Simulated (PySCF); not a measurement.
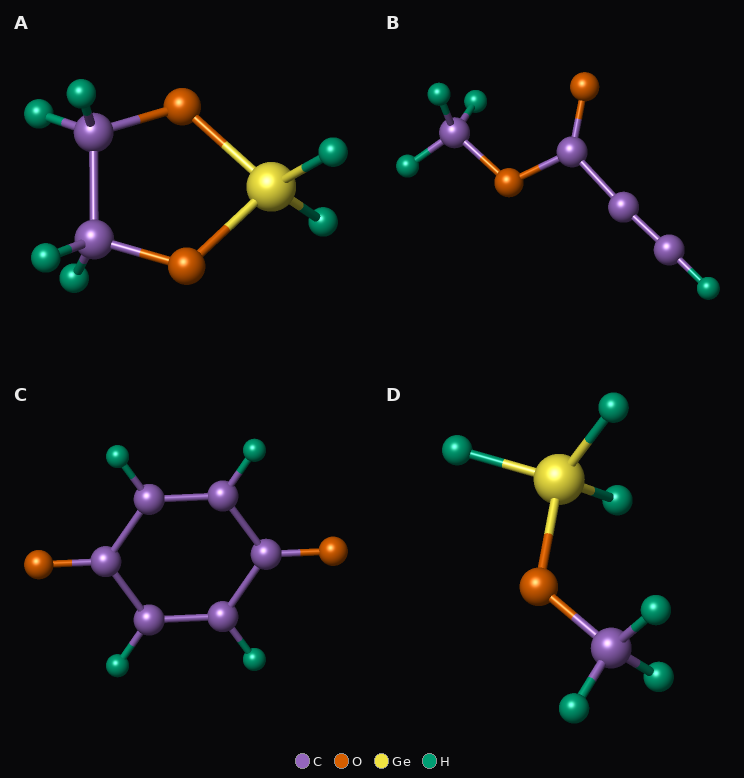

Simulated data, not a measurement (program: PySCF).

Match each picture to its SMILES.
(1) C1C[O][GeH2][O]1
(2) C[O][GeH3]
(3) C#CC(=O)OC
(4) O=C1C=CC(=O)C=C1

Answer. A is (1), B is (3), C is (4), D is (2).

Cost: 4 timed runs behind this (inputs of 9 to 12 atoms) needed 9.8 to 26 s of wall time each, on one thread (processor not recorded).
